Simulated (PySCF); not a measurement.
**Geometry relaxation of C₂H₄F₂O**

The run: geometry relaxation of C₂H₄F₂O, SMILES OCC(F)F. Method and program: B3LYP/pcSseg-1 tight geometry optimisation and Hessian, gas phase (PySCF 2.14.0).

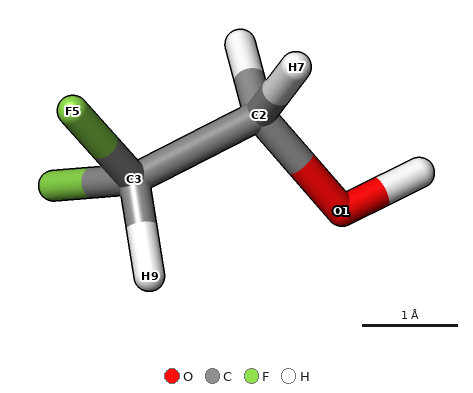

Fig. 1: The structure as given in the input (stick view, seen at a tilt; atoms are numbered from 1 in the order of the input). Bond lengths as drawn: C–C 1.53 Å, C–F 1.35 Å, C–H 1.10 Å, C–O 1.40 Å and H–O 0.96 Å.

## Input
```
{"job": {"xc": "B3LYP", "basis": "pcSseg-1", "grid": 2, "temperatures": [200, 298.15], "kind": "geom"}, "charge": 0, "multiplicity": 1}
O      1.321846    -0.767951     0.160357
C      0.477157     0.331014    -0.063221
C     -0.961500    -0.165170     0.061467
F     -1.441652    -0.589772    -1.127969
F     -1.778930     0.839921     0.457397
H      2.235373    -0.508062     0.001083
H      0.627862     1.115362     0.692027
H      0.617658     0.760277    -1.063518
H     -1.043569    -0.991645     0.781659
```

The first line tells a small driver script what to run in PySCF; the rest is the geometry in Å.

Machine: 1 CPU thread, shared host.

Launched with:
```bash
OMP_NUM_THREADS=1 python <driver script> task.json out
```

## Log
```
step   0  E = -9618.9766248 eV  max force = 0.63994
step   1  E = -9619.0178641 eV  max force = 0.22942
step   2  E = -9619.0091109 eV  max force = 0.58628
step   3  E = -9619.0146941 eV  max force = 0.37522
step   4  E = -9619.0234683 eV  max force = 0.19691
step   5  E = -9619.0269461 eV  max force = 0.05740
step   6  E = -9619.0274541 eV  max force = 0.07757
step   7  E = -9619.0278765 eV  max force = 0.05796
step   8  E = -9619.0280976 eV  max force = 0.01235
step   9  E = -9619.0281078 eV  max force = 0.00620
step  10  E = -9619.0281086 eV  max force = 0.00260
step  11  E = -9619.0281090 eV  max force = 0.00204
step  12  E = -9619.0281092 eV  max force = 0.00187
step  13  E = -9619.0281094 eV  max force = 0.00128
step  14  E = -9619.0281094 eV  max force = 0.00128
step  15  E = -9619.0281094 eV  max force = 0.00141
harmonic wavenumbers (cm-1): 118.7 178.0 256.2 433.9 477.0 576.2 902.3 1062.2 1097.0 1112.9 1143.0 1240.9 1258.1 1353.7 1402.8 1476.9 1501.4 2991.6 3037.1 3087.8 3802.1
```

## Trajectory as extended XYZ (Å, eV, eV/Å), 16 frames, from step=0 to step=15
```
9
Properties=species:S:1:pos:R:3:forces:R:3 step=0 energy=-9618.97662
O     1.3218   -0.7680    0.1604    0.0597  -0.5067   0.0595
C     0.4772    0.3310   -0.0632   -0.2899   0.2554   0.0783
C    -0.9615   -0.1652    0.0615    0.4445  -0.2903   0.3406
F    -1.4417   -0.5898   -1.1280   -0.0363  -0.3658  -0.6399
F    -1.7789    0.8399    0.4574   -0.2172   0.5944   0.2853
H     2.2354   -0.5081    0.0011    0.1221   0.0576  -0.0423
H     0.6279    1.1154    0.6920   -0.0530   0.0723  -0.0021
H     0.6177    0.7603   -1.0635   -0.0958   0.1075  -0.0446
H    -1.0436   -0.9916    0.7817    0.0660   0.0755  -0.0347
9
Properties=species:S:1:pos:R:3:forces:R:3 step=1 energy=-9619.01786
O     1.3183   -0.7902    0.0777   -0.0678  -0.1888   0.0111
C     0.4760    0.3383   -0.0266   -0.1877   0.1644   0.0326
C    -0.9591   -0.1630    0.0702    0.1266  -0.1356   0.1613
F    -1.3586   -0.7276   -1.1059    0.0880  -0.0938  -0.0103
F    -1.8031    0.8897    0.3074    0.0986   0.0597   0.0607
H     2.2269   -0.5308   -0.1144    0.0561   0.0582  -0.0269
H     0.6378    1.0501    0.8024   -0.0420  -0.0440  -0.1231
H     0.5971    0.8664   -0.9877   -0.0687  -0.0138   0.1239
H    -1.0810   -0.9089    0.8761   -0.0032   0.1937  -0.2294
9
Properties=species:S:1:pos:R:3:forces:R:3 step=2 energy=-9619.00911
O     1.3120   -0.8103    0.0127   -0.1612   0.3188   0.0306
C     0.4710    0.3406    0.0016    0.1241  -0.0294  -0.1277
C    -0.9525   -0.1622    0.0803   -0.3112  -0.0108  -0.2218
F    -1.2870   -0.8267   -1.0840    0.0741   0.3568   0.5863
F    -1.8008    0.9285    0.2057    0.3498  -0.5524  -0.0689
H     2.2170   -0.5371   -0.1890   -0.0279   0.0157   0.0058
H     0.6448    1.0035    0.8704    0.0077  -0.1356  -0.1611
H     0.5670    0.9364   -0.9281    0.0079  -0.1652   0.2365
H    -1.1172   -0.8487    0.9296   -0.0633   0.2020  -0.2797
9
Properties=species:S:1:pos:R:3:forces:R:3 step=3 energy=-9619.01469
O     1.3121   -0.8029    0.0690    0.1046   0.2161  -0.0368
C     0.4665    0.3342   -0.0211    0.1398  -0.2905  -0.0696
C    -0.9486   -0.1669    0.0772   -0.0037   0.2182  -0.2860
F    -1.3298   -0.7391   -1.1045   -0.0892   0.0785   0.0048
F    -1.7646    0.9065    0.3212   -0.1736  -0.0111  -0.0908
H     2.2204   -0.5178   -0.1066   -0.0633  -0.0825   0.0133
H     0.6329    1.0527    0.7851    0.0659   0.0781   0.2305
H     0.5618    0.8608   -0.9767    0.0481   0.0550  -0.1404
H    -1.0965   -0.9034    0.8556   -0.0285  -0.2619   0.3752
9
Properties=species:S:1:pos:R:3:forces:R:3 step=4 energy=-9619.02347
O     1.3204   -0.7921    0.0736    0.0057  -0.1311  -0.0194
C     0.4737    0.3345   -0.0222   -0.0678   0.1208   0.0736
C    -0.9547   -0.1649    0.0707    0.0129  -0.0730   0.1969
F    -1.3461   -0.7381   -1.1014    0.0353  -0.0988  -0.0809
F    -1.7911    0.8966    0.2976    0.0278   0.0789   0.0170
H     2.2266   -0.5264   -0.1282   -0.0026   0.0244  -0.0097
H     0.6355    1.0434    0.8069   -0.0279  -0.0239  -0.0674
H     0.5850    0.8696   -0.9770   -0.0191   0.0137   0.0247
H    -1.0951   -0.8984    0.8792    0.0357   0.0890  -0.1350
9
Properties=species:S:1:pos:R:3:forces:R:3 step=5 energy=-9619.02695
O     1.3161   -0.7987    0.0561   -0.0246   0.0175  -0.0079
C     0.4717    0.3360   -0.0151   -0.0016  -0.0031  -0.0017
C    -0.9533   -0.1642    0.0748   -0.0209   0.0071  -0.0175
F    -1.3269   -0.7626   -1.0956    0.0198   0.0166   0.0574
F    -1.7885    0.9063    0.2755    0.0328  -0.0459  -0.0181
H     2.2217   -0.5275   -0.1418    0.0049   0.0059  -0.0057
H     0.6378    1.0335    0.8203    0.0013  -0.0168  -0.0105
H     0.5763    0.8859   -0.9625   -0.0017  -0.0044   0.0242
H    -1.1007   -0.8847    0.8876   -0.0100   0.0232  -0.0201
9
Properties=species:S:1:pos:R:3:forces:R:3 step=6 energy=-9619.02745
O     1.3155   -0.8004    0.0475   -0.0095   0.0501  -0.0097
C     0.4713    0.3360   -0.0114    0.0228  -0.0162  -0.0085
C    -0.9526   -0.1642    0.0756   -0.0495   0.0149  -0.0217
F    -1.3180   -0.7756   -1.0913    0.0138   0.0361   0.0776
F    -1.7882    0.9099    0.2605    0.0369  -0.0691  -0.0278
H     2.2204   -0.5275   -0.1531   -0.0134  -0.0030   0.0005
H     0.6390    1.0259    0.8299    0.0038  -0.0182  -0.0105
H     0.5737    0.8953   -0.9537    0.0027  -0.0131   0.0256
H    -1.1068   -0.8754    0.8952   -0.0076   0.0184  -0.0253
9
Properties=species:S:1:pos:R:3:forces:R:3 step=7 energy=-9619.02788
O     1.3153   -0.8008    0.0404   -0.0042   0.0423  -0.0052
C     0.4714    0.3357   -0.0078    0.0217  -0.0138  -0.0063
C    -0.9527   -0.1639    0.0764   -0.0392   0.0166  -0.0261
F    -1.3106   -0.7865   -1.0861    0.0060   0.0301   0.0580
F    -1.7887    0.9119    0.2457    0.0293  -0.0563  -0.0198
H     2.2191   -0.5273   -0.1646   -0.0134  -0.0026   0.0021
H     0.6406    1.0185    0.8389    0.0034  -0.0114  -0.0072
H     0.5724    0.9031   -0.9451    0.0039  -0.0112   0.0158
H    -1.1126   -0.8667    0.9015   -0.0073   0.0063  -0.0112
9
Properties=species:S:1:pos:R:3:forces:R:3 step=8 energy=-9619.02810
O     1.3157   -0.8003    0.0364    0.0022   0.0123  -0.0007
C     0.4718    0.3352   -0.0056    0.0069  -0.0055  -0.0017
C    -0.9529   -0.1638    0.0766   -0.0098   0.0040   0.0006
F    -1.3071   -0.7927   -1.0820   -0.0005   0.0051   0.0089
F    -1.7884    0.9123    0.2361    0.0025  -0.0102  -0.0075
H     2.2182   -0.5262   -0.1722   -0.0042  -0.0012   0.0014
H     0.6417    1.0134    0.8443    0.0007  -0.0008  -0.0002
H     0.5725    0.9073   -0.9394    0.0014  -0.0031   0.0014
H    -1.1173   -0.8612    0.9051    0.0007  -0.0006  -0.0023
9
Properties=species:S:1:pos:R:3:forces:R:3 step=9 energy=-9619.02811
O     1.3159   -0.7998    0.0367    0.0062  -0.0010   0.0005
C     0.4720    0.3352   -0.0049   -0.0008   0.0011   0.0006
C    -0.9531   -0.1636    0.0769   -0.0001   0.0021  -0.0052
F    -1.3065   -0.7934   -1.0814    0.0007  -0.0010   0.0018
F    -1.7889    0.9122    0.2341    0.0018  -0.0030  -0.0005
H     2.2180   -0.5265   -0.1748   -0.0056   0.0004   0.0018
H     0.6419    1.0130    0.8453   -0.0007   0.0020   0.0003
H     0.5730    0.9076   -0.9383   -0.0003   0.0006  -0.0021
H    -1.1179   -0.8606    0.9055   -0.0013  -0.0011   0.0027
9
Properties=species:S:1:pos:R:3:forces:R:3 step=10 energy=-9619.02811
O     1.3160   -0.7999    0.0365   -0.0017  -0.0001   0.0019
C     0.4720    0.3351   -0.0050   -0.0008   0.0004  -0.0001
C    -0.9531   -0.1637    0.0768    0.0010  -0.0011   0.0012
F    -1.3067   -0.7934   -1.0813    0.0007  -0.0020  -0.0010
F    -1.7887    0.9122    0.2342   -0.0012   0.0008  -0.0008
H     2.2179   -0.5262   -0.1744    0.0026   0.0013   0.0001
H     0.6419    1.0129    0.8453   -0.0007   0.0009  -0.0008
H     0.5730    0.9076   -0.9385   -0.0003  -0.0006  -0.0004
H    -1.1180   -0.8606    0.9056    0.0005   0.0003   0.0001
9
Properties=species:S:1:pos:R:3:forces:R:3 step=11 energy=-9619.02811
O     1.3160   -0.7999    0.0370    0.0020   0.0000   0.0009
C     0.4720    0.3352   -0.0048   -0.0004   0.0004  -0.0001
C    -0.9531   -0.1637    0.0768    0.0000  -0.0009   0.0008
F    -1.3066   -0.7933   -1.0814    0.0007  -0.0014   0.0002
F    -1.7887    0.9122    0.2343   -0.0008  -0.0002  -0.0013
H     2.2178   -0.5264   -0.1749   -0.0011   0.0007   0.0010
H     0.6418    1.0131    0.8453   -0.0007   0.0012  -0.0003
H     0.5730    0.9075   -0.9384   -0.0002  -0.0002  -0.0010
H    -1.1180   -0.8607    0.9055    0.0004   0.0003  -0.0002
9
Properties=species:S:1:pos:R:3:forces:R:3 step=12 energy=-9619.02811
O     1.3160   -0.7998    0.0373    0.0019   0.0003   0.0008
C     0.4720    0.3352   -0.0047   -0.0002   0.0004   0.0000
C    -0.9531   -0.1637    0.0768   -0.0002  -0.0002  -0.0005
F    -1.3065   -0.7933   -1.0815    0.0007  -0.0013   0.0006
F    -1.7888    0.9122    0.2342   -0.0002  -0.0010  -0.0011
H     2.2177   -0.5265   -0.1754   -0.0012   0.0007   0.0011
H     0.6417    1.0132    0.8454   -0.0007   0.0011  -0.0004
H     0.5731    0.9074   -0.9383   -0.0002  -0.0003  -0.0009
H    -1.1180   -0.8607    0.9055    0.0001   0.0002   0.0004
9
Properties=species:S:1:pos:R:3:forces:R:3 step=13 energy=-9619.02811
O     1.3161   -0.7998    0.0377    0.0011   0.0006   0.0008
C     0.4720    0.3352   -0.0045   -0.0001   0.0003  -0.0001
C    -0.9531   -0.1637    0.0768   -0.0001  -0.0003  -0.0003
F    -1.3063   -0.7933   -1.0815    0.0006  -0.0013   0.0006
F    -1.7888    0.9121    0.2341   -0.0003  -0.0008  -0.0011
H     2.2176   -0.5266   -0.1760   -0.0004   0.0008   0.0010
H     0.6416    1.0134    0.8455   -0.0007   0.0010  -0.0006
H     0.5732    0.9073   -0.9382   -0.0002  -0.0004  -0.0007
H    -1.1180   -0.8607    0.9055    0.0001   0.0002   0.0004
9
Properties=species:S:1:pos:R:3:forces:R:3 step=14 energy=-9619.02811
O     1.3161   -0.7998    0.0377    0.0011   0.0006   0.0008
C     0.4720    0.3352   -0.0045   -0.0001   0.0003  -0.0001
C    -0.9531   -0.1637    0.0768   -0.0001  -0.0003  -0.0003
F    -1.3063   -0.7933   -1.0815    0.0006  -0.0013   0.0006
F    -1.7888    0.9121    0.2341   -0.0003  -0.0008  -0.0011
H     2.2176   -0.5266   -0.1760   -0.0004   0.0008   0.0010
H     0.6416    1.0134    0.8455   -0.0007   0.0010  -0.0006
H     0.5732    0.9073   -0.9382   -0.0002  -0.0004  -0.0007
H    -1.1180   -0.8607    0.9055    0.0001   0.0002   0.0004
9
Properties=species:S:1:pos:R:3:forces:R:3 step=15 energy=-9619.02811
O     1.3161   -0.7998    0.0378    0.0003   0.0006   0.0009
C     0.4720    0.3352   -0.0045   -0.0001   0.0002  -0.0001
C    -0.9531   -0.1637    0.0768    0.0001  -0.0004  -0.0001
F    -1.3063   -0.7933   -1.0815    0.0006  -0.0014   0.0003
F    -1.7888    0.9121    0.2341   -0.0005  -0.0006  -0.0011
H     2.2175   -0.5266   -0.1761    0.0003   0.0009   0.0009
H     0.6416    1.0134    0.8455   -0.0007   0.0009  -0.0006
H     0.5733    0.9073   -0.9382   -0.0002  -0.0004  -0.0006
H    -1.1181   -0.8607    0.9055    0.0002   0.0002   0.0004
```

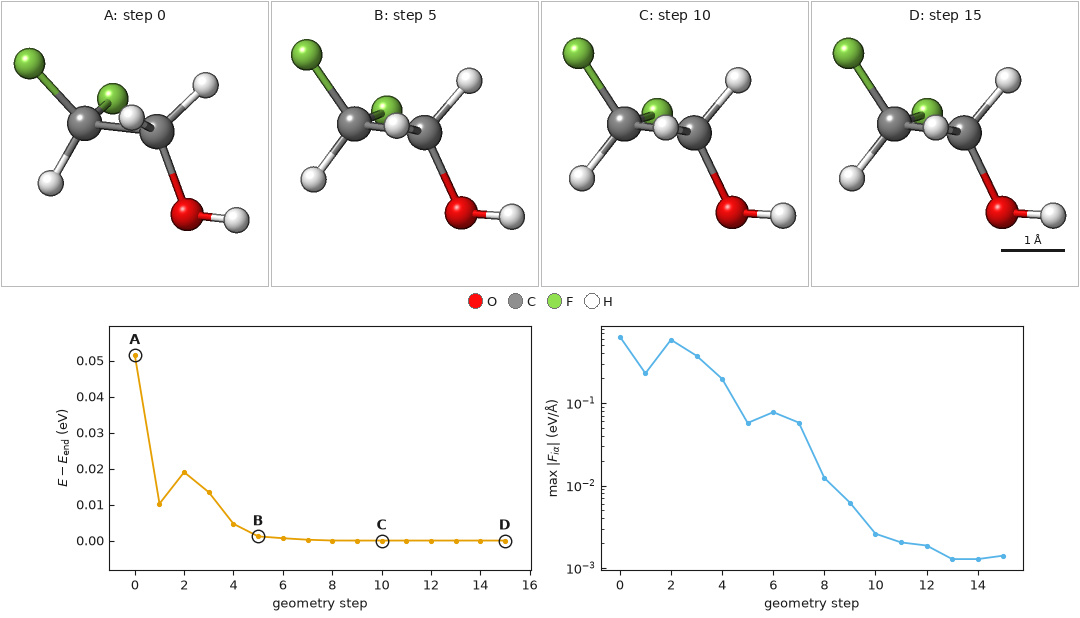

Fig. 2: Frames of the relaxation (ball-and-stick view, seen at a tilt) above the curves, on which the letters mark them (steps are counted from 0).

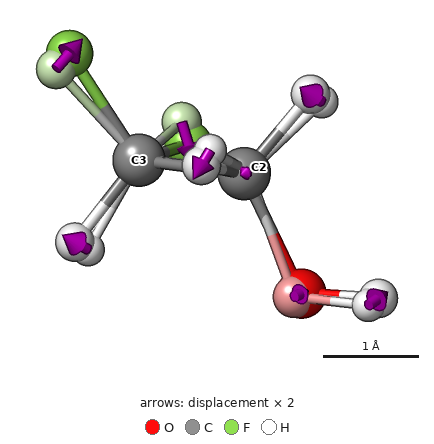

Fig. 3: Start (faint) and end (solid) with the displacements as pink arrows, magnified 2 times (ball-and-stick view, seen at a tilt). The two geometries are laid on each other by the best rigid fit. The energy falls by 0.051 eV in 15 geometry steps. The largest force component goes from 0.64 to 0.0014 eV/Å. The atom that moves furthest after the best rigid fit is F4 (0.25 Å). Largest moves by element: F 0.25 Å, H 0.20 Å, O 0.13 Å, C 0.06 Å. Among the contacts that change: C3–F5 1.355 → 1.371 Å, C2–C3 1.527 → 1.512 Å, C3–F4 1.351 → 1.365 Å, O1–C2 1.404 → 1.415 Å. (Atoms are counted from 1 in the order of the input.)

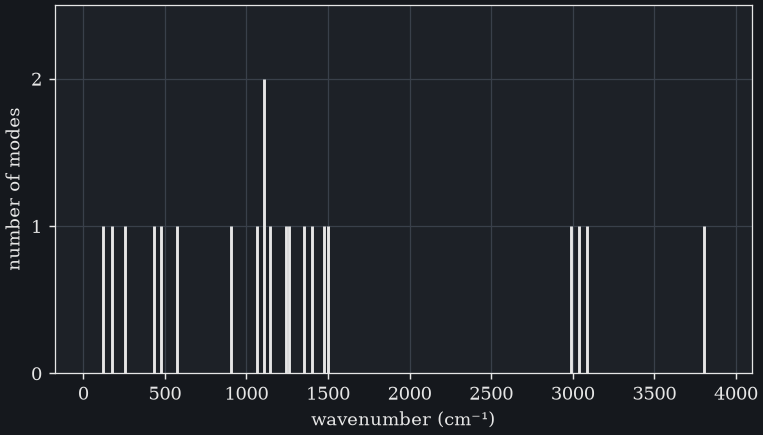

Fig. 4: Harmonic vibrational wavenumbers from the force constants; neighbouring modes closer than 17 cm⁻¹ are counted in one stick. 21 modes from 119 to 3802 cm⁻¹, none imaginary.

## Summary

```json
{"quantity": "outcome", "value": "converged"}
{"quantity": "wavenumbers, lowest and highest", "value": "119 and 3802 cm⁻¹"}
{"quantity": "wall time", "value": "3 min"}
{"quantity": "peak memory", "value": "0.6 GiB"}
```

Hardware used: one thread of AMD EPYC 9R45. The machine was shared with other jobs.
